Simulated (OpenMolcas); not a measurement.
**A workflow on doublet HS**

Wanted: a series of 9 runs (ROHF/pcseg-0, CASSCF(7,5)/pcseg-0, CASPT2(7,5)/pcseg-0, CASPT2[IPEA 0](7,5)/pcseg-0, SC-NEVPT2(7,5)/pcseg-0, PC-NEVPT2(7,5)/pcseg-0, MC-PDFT[tPBE](7,5)/pcseg-0, MRCI(7,5)/pcseg-0, and more) of doublet HS. 

The calculation is run with OpenMolcas 26.06.

1 further run of the same task is left out (set aside as unsound or not needed).

### 1 The molecule

HS: 2 atoms, total charge 0, spin state doublet. As SMILES of the parent species, `[SH-]`. The shape is that of a PBE0-D4/def2-TZVPD optimisation. That shape belongs to the parent species and isn't relaxed for this state.

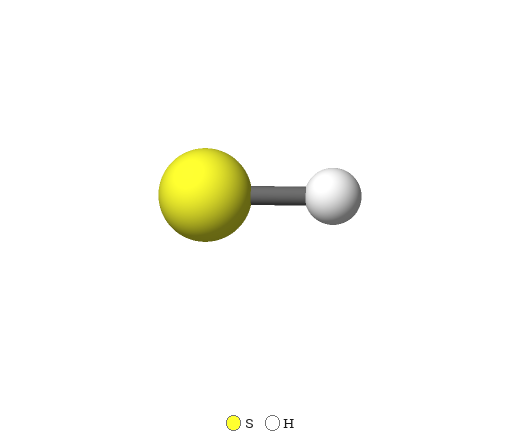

The structure, seen from a chosen angle (sulfur yellow, hydrogen white).

### 2 A single-point energy at ROHF/pcseg-0 (run 1)

File step1.inp:

```
* HS Hartree-Fock
>>> EXPORT MOLCAS_PRINT=2

&GATEWAY
 BASLIB=$CurrDir
 BASISSET
 S.pcseg-0....
 S1 0.574700 -0.187900 0.295500 angstrom
 End of Basis
 BASISSET
 H.pcseg-0....
 H2 -0.574700 0.187900 -0.295500 angstrom
 End of Basis

&SEWARD

&SCF
 UHF
 SPIN=2
 PRORBITALS=1 1

&RASSCF
 FILEORB=$Project.UnaOrb
 SPIN=2
 NACTEL=1 0 0
 INACTIVE=8
 RAS2=1
 OUTORBITALS=Canonical
 ORBLISTING=Nothing
```

The basis set pcseg-0 is read from a file made from the Basis Set Exchange's data (not shown).

Launch:

```bash
$ export MOLCAS_MEM=1860
$ pymolcas step1.inp > step1.log
```

Log, shortened:

```text
--- Start Module: gateway ---
[...]
--- Stop Module: gateway /rc=_RC_ALL_IS_WELL_ ---
[...]
      Basis functions           15
[...]
--- Start Module: scf ---
[...]
       Convergence after   9 Iterations
[...]
::    Total SCF energy                               -397.5728215130
[...]
      Total spin, S                                     0.5012818506
[...]
--- Stop Module: scf /rc=_RC_ALL_IS_WELL_ ---
--- Start Module: rasscf ---
[...]
      Number of active orbitals                  1
[...]
      Spin quantum number                      0.5
[...]
      Active orbitals                            1
[...]
      Number of CSFs                             1
[...]
      Number of root(s) required                 1
[...]
      Convergence after  6 iterations
[...]
      printout of CI-coefficients larger than  0.05 for root  1
      energy=    -397.572164
      conf/sym  1     Coeff  Weight
             1  u   1.00000 1.00000
      Natural orbitals and occupation numbers for root  1
      sym 1:   1.000000
      ************************************************************************************************************************
      *                                                    Final results                                                     *
[...]
::    RASSCF root number  1 Total energy:   -397.57216361
[...]
      Total electronic charge=   17.000000
      Total            charge=   -0.000000
[...]
      Dipole Moment (debye):
      Origin of the operator (angstrom)=    0.5396   -0.1764    0.2774
                   X= -1.3236E+00               Y=  4.3274E-01               Z= -6.8055E-01           Total=  1.5499E+00
      Quadrupole Moment (debye*angstrom):
[...]
--- Stop Module: rasscf /rc=_RC_ALL_IS_WELL_ ---
[...]
```

Wall time 1.3 s (1 thread of Intel Xeon 6975P-C (Granite Rapids), shared host); peak memory 0.37 GiB.

### 3 A single-point energy at CASSCF(7,5)/pcseg-0 (run 2)

File step2.inp:

```
* HS CASSCF
>>> EXPORT MOLCAS_PRINT=2
&gateway
baslib
$CurrDir
basisset
S.pcseg-0....
S1 0.574700 -0.187900 0.295500 angstrom
End of Basis
basisset
H.pcseg-0....
H2 -0.574700 0.187900 -0.295500 angstrom
End of Basis
&seward
&rasscf
fileorb
$CurrDir/step1.RasOrb
spin
2
nactel
7 0 0
inactive
5
ras2
5
orblisting
Nothing
```

The basis set pcseg-0 is read from a file made from the Basis Set Exchange's data (not shown).

Launch:

```bash
$ export MOLCAS_MEM=1860
$ pymolcas step2.inp > step2.log
```

Log, shortened:

```text
--- Start Module: gateway ---
[...]
--- Stop Module: gateway /rc=_RC_ALL_IS_WELL_ ---
--- Start Module: seward ---
[...]
      Basis functions           15
--- Stop Module: seward /rc=_RC_ALL_IS_WELL_ ---
--- Start Module: rasscf ---
[...]
      Number of active orbitals                  5
[...]
      Spin quantum number                      0.5
[...]
      Active orbitals                            5
[...]
      Number of CSFs                            40
[...]
      Number of root(s) required                 1
[...]
      Convergence after  9 iterations
[...]
      printout of CI-coefficients larger than  0.05 for root  1
      energy=    -397.593227
      conf/sym  11111     Coeff  Weight
             1  222u0  -0.99185 0.98376
            22  202u2  -0.11882 0.01412
      Natural orbitals and occupation numbers for root  1
      sym 1:   1.998747   1.970736   1.999662   1.000000   0.030855
      ************************************************************************************************************************
      *                                                    Final results                                                     *
[...]
::    RASSCF root number  1 Total energy:   -397.59322698
[...]
      Total electronic charge=   17.000000
      Total            charge=   -0.000000
[...]
      Dipole Moment (debye):
      Origin of the operator (angstrom)=    0.5396   -0.1764    0.2774
                   X= -1.2535E+00               Y=  4.0983E-01               Z= -6.4451E-01           Total=  1.4678E+00
      Quadrupole Moment (debye*angstrom):
[...]
--- Stop Module: rasscf /rc=_RC_ALL_IS_WELL_ ---
[...]
```

Run time: 1 s. Hardware: 1 thread of Intel Xeon 6975P-C (Granite Rapids), shared host; peak memory 0.37 GiB.

### 4 A single-point energy at CASPT2(7,5)/pcseg-0 (run 3)

File step3.input:

```
&GATEWAY
 BASLIB
 $CurrDir
 BASISSET
 S.pcseg-0....
 S1 0.574700 -0.187900 0.295500 angstrom
 End of Basis
 BASISSET
 H.pcseg-0....
 H2 -0.574700 0.187900 -0.295500 angstrom
 End of Basis

&SEWARD

&RASSCF
 FILEORB
 $CurrDir/step2.RasOrb
 SPIN
 2
 NACTEL
 7 0 0
 INACTIVE
 5
 RAS2
 5
 ORBLISTING
 Nothing

&CASPT2
 IPEA
 0.25
 IMAGINARY
 0.1
 FROZEN
 5
```

The basis set pcseg-0 is read from a file made from the Basis Set Exchange's data (not shown).

Launch:

```bash
$ export MOLCAS_MEM=1860
$ pymolcas step3.input > step3.log
```

Log, shortened:

```text
--- Start Module: gateway ---
[...]
--- Stop Module: gateway /rc=_RC_ALL_IS_WELL_ ---
[...]
      Basis functions           15
[...]
--- Start Module: rasscf ---
[...]
      Number of active orbitals                  5
[...]
      Spin quantum number                      0.5
[...]
      Active orbitals                            5
[...]
      Number of CSFs                            40
[...]
      Number of root(s) required                 1
[...]
      Convergence after  4 iterations
[...]
      printout of CI-coefficients larger than  0.05 for root  1
      energy=    -397.593227
      conf/sym  11111     Coeff  Weight
             1  222u0  -0.99185 0.98376
            22  202u2  -0.11882 0.01412
      Natural orbitals and occupation numbers for root  1
      sym 1:   1.998747   1.970736   1.999662   1.000000   0.030855
      ************************************************************************************************************************
      *                                                    Final results                                                     *
[...]
::    RASSCF root number  1 Total energy:   -397.59322698
[...]
      Total electronic charge=   17.000000
      Total            charge=   -0.000000
[...]
      Dipole Moment (debye):
      Origin of the operator (angstrom)=    0.5396   -0.1764    0.2774
                   X= -1.2535E+00               Y=  4.0983E-01               Z= -6.4451E-01           Total=  1.4678E+00
      Quadrupole Moment (debye*angstrom):
[...]
--- Stop Module: rasscf /rc=_RC_ALL_IS_WELL_ ---
--- Start Module: caspt2 ---
[...]
 ###    WARNING: User changed nr of frozen orbitals.                         ###
 ###############################################################################
[...]
      E2 (Variational):          -0.0260109018
      Total energy:            -397.6192378792
[...]
      Reference weight:           0.99077
[...]
::    CASPT2 Root  1     Total energy:   -397.61923788
[...]
--- Stop Module: caspt2 /rc=_RC_ALL_IS_WELL_ ---
[...]
```

Run time: 1.1 s. Hardware: 1 thread of Intel Xeon 6975P-C (Granite Rapids), shared host; peak memory 0.37 GiB.

Runs 4 to 8 aren't shown in full; the table further down has their settings and results.

### 5 A single-point energy at MRACPF(7,5)/pcseg-0 (run 9)

File step9.input:

```
&GATEWAY
  BASLIB = $CurrDir
  BASISSET
  S.pcseg-0....
  S1 0.574700 -0.187900 0.295500 angstrom
  End of Basis
  BASISSET
  H.pcseg-0....
  H2 -0.574700 0.187900 -0.295500 angstrom
  End of Basis

&SEWARD

&RASSCF
  FILEORB = $CurrDir/step2.RasOrb
  SPIN = 2
  NACTEL = 7 0 0
  INACTIVE = 5
  RAS2 = 5
  ORBLISTING = Nothing

&MOTRA
  LUMORB
  FROZEN = 5

&GUGA
  ELECTRONS = 7
  SPIN = 2
  INACTIVE = 0
  ACTIVE = 5
  CIALL = 1

&MRCI
  ACPF
```

The basis set pcseg-0 is read from a file made from the Basis Set Exchange's data (not shown).

Launch:

```bash
$ export MOLCAS_MEM=1860
$ pymolcas step9.input > step9.log
```

Log, shortened:

```text
--- Start Module: gateway ---
[...]
--- Stop Module: gateway /rc=_RC_ALL_IS_WELL_ ---
[...]
      Basis functions           15
[...]
      Number of active orbitals                  5
[...]
      Spin quantum number                      0.5
[...]
      Active orbitals                            5
[...]
      Number of CSFs                            40
[...]
      Number of root(s) required                 1
[...]
      Convergence after  4 iterations
[...]
      printout of CI-coefficients larger than  0.05 for root  1
      energy=    -397.593227
      conf/sym  11111     Coeff  Weight
             1  222u0  -0.99185 0.98376
            22  202u2  -0.11882 0.01412
      Natural orbitals and occupation numbers for root  1
      sym 1:   1.998747   1.970736   1.999662   1.000000   0.030855
      ************************************************************************************************************************
      *                                                    Final results                                                     *
[...]
::    RASSCF root number  1 Total energy:   -397.59322698
[...]
      Dipole Moment (debye):
      Origin of the operator (angstrom)=    0.5396   -0.1764    0.2774
                   X= -1.2535E+00               Y=  4.0983E-01               Z= -6.4451E-01           Total=  1.4678E+00
      Quadrupole Moment (debye*angstrom):
[...]
      *** WARNING: Default frozen orbitals is overwritten by user input.
      *** Default values:   5
[...]
--- Start Module: guga ---
[...]
--- Stop Module: guga /rc=_RC_ALL_IS_WELL_ ---
--- Start Module: mrci ---
[...]
       USE THE DEFAULT ACPF G-VALUE GFAC=  0.28571428571428570
[...]
    MR ACPF CALCULATION.
[...]
            REFERENCE CI ENERGY:  -397.59322698
[...]
        ACPF CORRELATION ENERGY:    -0.03122523
                    ACPF ENERGY:  -397.62445220
[...]
      Total electronic charge=   17.000000
      Total            charge=    0.000000
[...]
  ACPF State   1     Total energy:   -397.62445220
[...]
--- Stop Module: mrci /rc=_RC_ALL_IS_WELL_ ---
[...]
```

It took 1.1 s on 1 thread of Intel Xeon 6975P-C (Granite Rapids), shared host; peak memory 0.37 GiB.

### 6 The series

| run | level | active rule | inactive | energy (Eh) | dipole moment (D) of the reference | wall time |
| --- | --- | --- | --- | --- | --- | --- |
| 1 | ROHF/pcseg-0 | – | – | -397.572164 | 1.55 | 1.3 s |
| 2 | CASSCF(7,5)/pcseg-0 | full valence | 5 | -397.593227 | 1.47 | 1 s |
| 3 | CASPT2(7,5)/pcseg-0 | full valence | 5 | -397.619238 | 1.47 | 1.1 s |
| 4 | CASPT2[IPEA 0](7,5)/pcseg-0 | full valence | 5 | -397.619748 | 1.47 | 1.1 s |
| 5 | SC-NEVPT2(7,5)/pcseg-0 | full valence | 5 | -397.616516 | 1.47 | 1.1 s |
| 6 | PC-NEVPT2(7,5)/pcseg-0 | full valence | 5 | -397.616715 | 1.47 | 1.1 s |
| 7 | MC-PDFT[tPBE](7,5)/pcseg-0 | full valence | 5 | -398.078674 | 1.47 | 1.2 s |
| 8 | MRCI(7,5)/pcseg-0 | full valence | 5 | -397.624152 | 1.47 | 1.1 s |
| 9 | MRACPF(7,5)/pcseg-0 | full valence | 5 | -397.624452 | 1.47 | 1.1 s |

### 7 What came out

| quantity | value |
| --- | --- |
| run 9, MRACPF(7,5)/pcseg-0: total energy | -397.62445 Eh |
| run 9, MRACPF(7,5)/pcseg-0: dipole moment (CASSCF density) | 1.47 D |

In words: Below the ROHF energy at the same shape and in the same basis (pcseg-0): CASSCF(7,5) -21.1 mEh; CASPT2(7,5) -47.1 mEh; CASPT2[IPEA 0](7,5) -47.6 mEh; SC-NEVPT2(7,5) -44.4 mEh; PC-NEVPT2(7,5) -44.6 mEh; MRCI(7,5) -52.0 mEh. Active-space methods hold only the correlation inside their space unless a perturbation or CI step follows. All runs together took 10 s, the longest 1.3 s.
